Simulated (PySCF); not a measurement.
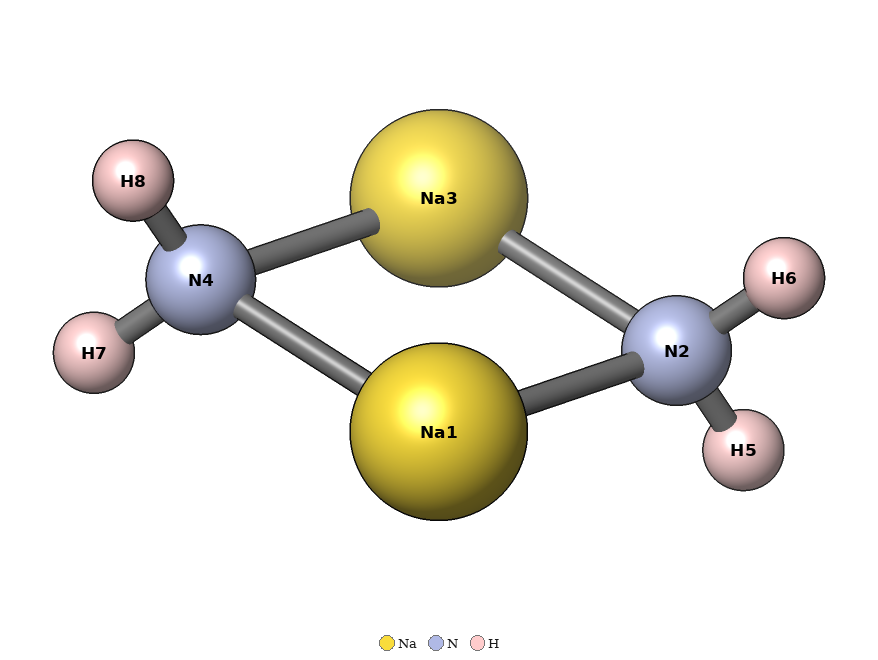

The geometry was computed by an optimisation with PBE0-D3(BJ)/def2-SVP. No frequency run is at hand to confirm it as a minimum. Properties computed with B3LYP/pcJ-1 indirect spin-spin coupling, non-relativistic, gas phase (PySCF 2.14.0). Isotopes: 1H, 15N.

Give the spin–spin coupling constants of these pairs, with the number of bonds between them: N2/H6, N2/H5, N4/H8, N4/H7, N2/N4, H5/H6, H7/H8.

```
  pair  bonds apart  J (Hz)
N2, H6            1   −53.2
N2, H5            1   −53.2
N4, H8            1   −53.3
N4, H7            1   −53.2
N2, N4            2     5.0
H5, H6            2   −11.7
H7, H8            2   −11.7
```

The B3LYP/pcJ-1 indirect spin-spin coupling run behind this (8 atoms in its input) took 8.8 s of wall time on one thread (processor not recorded).
